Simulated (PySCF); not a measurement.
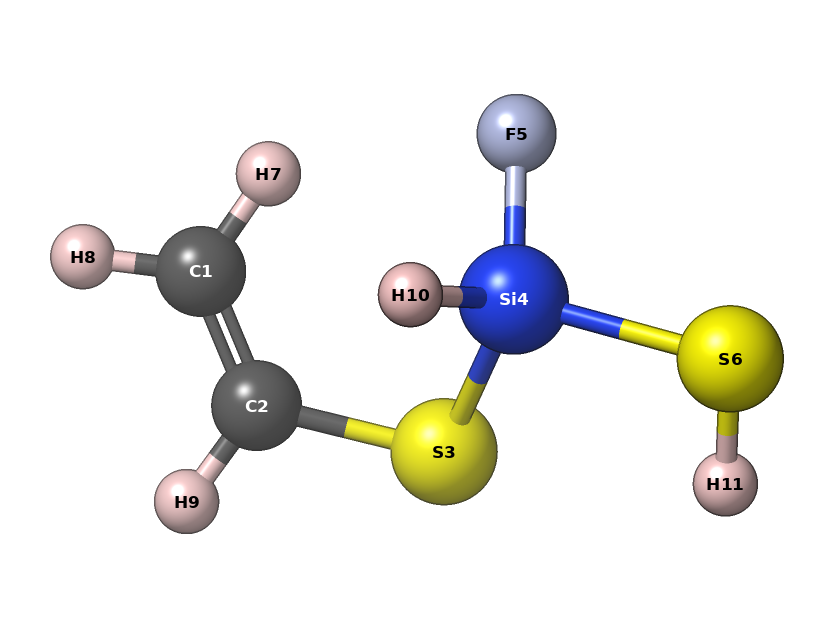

Computed geometry: PBE0-D3(BJ)/def2-SVP optimisation. No frequency run is at hand to confirm it as a minimum. Properties computed with delta-SCF UKS SCAN, def2-TZVP on the ionised atom, pcseg-1 elsewhere, spin-free X2C (PySCF 2.14.0).

Give the core-electron binding energies (to vacuum; p and d levels without spin–orbit splitting) of C1 1s, C2 1s, S3 1s, S3 2p, Si4 1s, Si4 2p, F5 1s, S6 1s, S6 2p.

```csv
atom,level,binding energy (eV)
C1,1s,291.0
C2,1s,292.0
S3,1s,2481.5
S3,2p,170.4
Si4,1s,1852.4
Si4,2p,108.9
F5,1s,693.1
S6,1s,2481.7
S6,2p,170.6
```

Cost: the PySCF run behind this (11 atoms in its input) took 22 s of wall time on one thread of AMD EPYC 9R45, with a peak memory of 0.57 GiB. The host was shared, so the time is rough.
